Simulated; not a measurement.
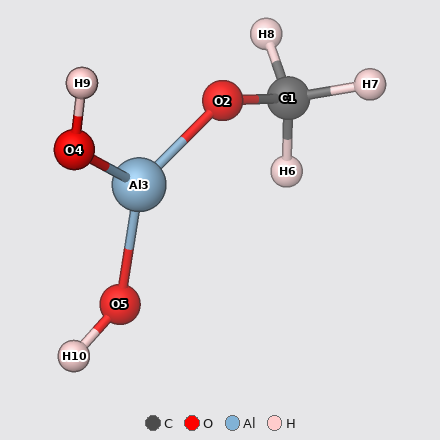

The system is CH5AlO3, SMILES C[O][Al]([OH])[OH]; the picture shows the reference structure. First axis: angle C1–O2–Al3. Second axis: dihedral C1–O2–Al3–O4. Nothing is relaxed (all other coordinates rigid). The grid has 7 × 8 points. Energies: kcal/mol, counted from the lowest grid point. Energies and slopes of some neighbouring points disagree (a jump in structure or state, or too coarse a mesh). Theory: RKS B3LYP-D4/def2-SVP.

Its coordinates:

```xyz
10

C    -0.6784    1.0403    1.3700
O    -0.3949   -0.1523    0.6988
Al    0.3676   -0.6398   -0.7282
O     0.4601   -2.2878   -1.1256
O     1.0406    0.5252   -1.7626
H    -0.3066    1.9348    0.8353
H    -0.2214    1.0385    2.3771
H    -1.7694    1.1610    1.5056
H     0.0977   -2.9910   -0.5795
H     1.4877    0.3200   -2.5881
```

Range: angle C1–O2–Al3 from 103.0 to 173.0°; dihedral C1–O2–Al3–O4 from −180 to 135°.

### What landscape does the calculation give?

The lowest grid point is at angle C1–O2–Al3 = 138.0°, dihedral C1–O2–Al3–O4 = −180°. Some other grid points that lie below all their computed neighbours, which need not make them true minima: angle C1–O2–Al3 = 138.0°, dihedral C1–O2–Al3–O4 = 0° (1.9 kcal/mol higher). The highest grid point, angle C1–O2–Al3 = 103.0°, dihedral C1–O2–Al3–O4 = 0°, lies 16.0 kcal/mol above the lowest.

```
dihedral C1–O2–Al3–O4 ↓, angle C1–O2–Al3 →  103.0  114.7  126.3  138.0  149.7  161.3  173.0
                                       135    9.0    4.4    2.1    1.2    1.2    1.6    2.2
                                        90    9.7    6.4    4.1    2.8    2.3    2.3    2.4
                                        45   10.5    5.7    3.5    2.6    2.4    2.4    2.5
                                         0   16.0    5.7    2.6    1.9    2.0    2.4    2.5
                                       −45   10.5    5.7    3.5    2.6    2.4    2.4    2.5
                                       −90    9.7    6.4    4.1    2.8    2.3    2.3    2.4
                                      −135    9.0    4.4    2.1    1.2    1.2    1.6    2.2
                                      −180   10.0    3.1    0.6    0.0    0.4    1.2    2.0
```

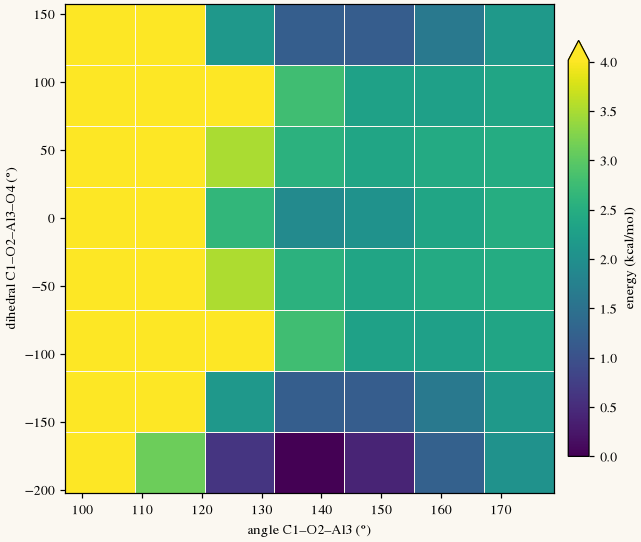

In the figure: one coloured cell a grid point, one colour for all values above the top of the scale.

The whole map (56 points run) took 13 min on 1 thread of Intel(R) Xeon(R) Processor @ 2.50GHz (Skylake/Cascade Lake), on a shared host.
